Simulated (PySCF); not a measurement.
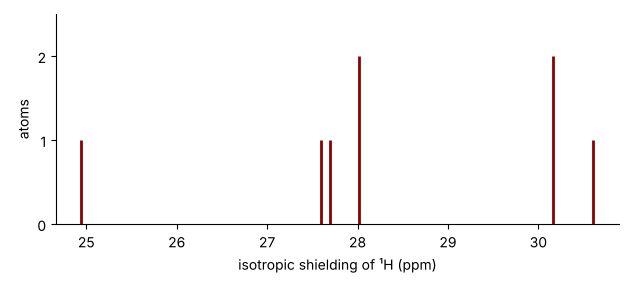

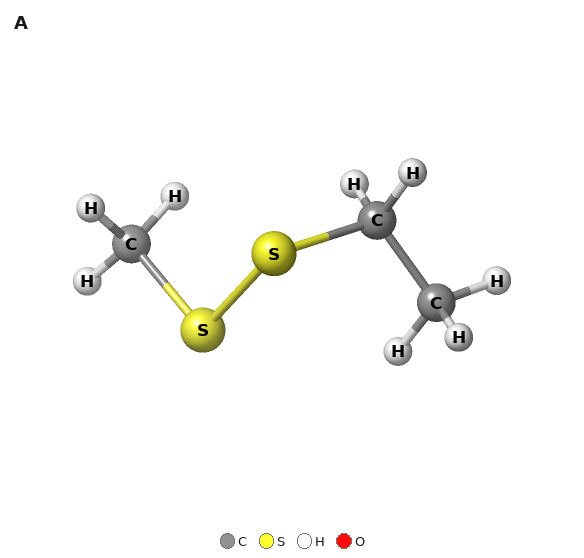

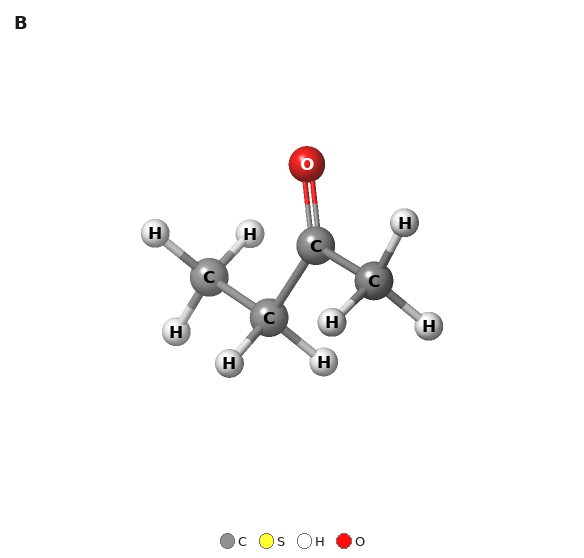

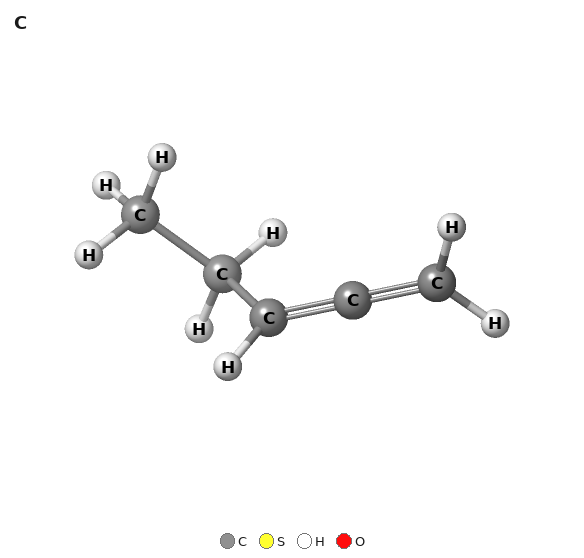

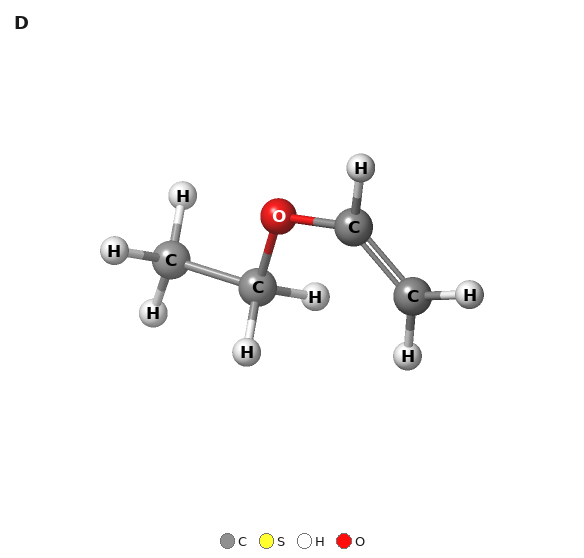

The sticks are computed shieldings of one of the molecules, for one fixed geometry (GFN2-xTB) with near-equal lines merged to their mean. Low shielding means a high chemical shift. Method: GIAO PBE0/pcSseg-1 NMR shielding, non-relativistic, gas phase (PySCF 2.14.0).

**Which molecule gives this pattern?**

D, `C=COCC`. Its 8 H atoms give lines at 24.95, 27.60, 27.69, 28.01 (2 atoms), 30.16 (2 atoms), 30.61 ppm.

Timing: 4 timed runs behind this (PBE0/pcSseg-1 NMR shielding; inputs of 13 atoms) took 7 to 14 s of wall time each, on one thread (processor not recorded).
